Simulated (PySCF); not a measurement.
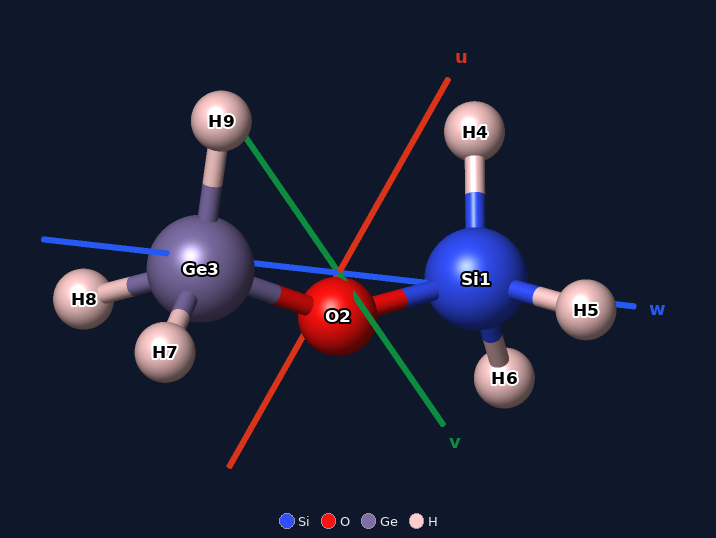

The lines u, v and w are the principal axes of the static dipole polarisability. Geometry: a frame of a GFN2-xTB molecular-dynamics simulation, not a minimum. Level of theory: PBE0/def2-SVPD (PySCF 2.14.0).

### Along which axis is the molecule most polarisable, and along which least?

Most along w, least along v.

### Give the three principal values.

u 59.4, v 56.0, w 68.8 bohr³; mean 61.4, anisotropy 11.5 bohr³.

Timing: the TDDFT PBE0/def2-SVPD run behind this (9 atoms in its input) took 20 s of wall time on one thread (processor not recorded).
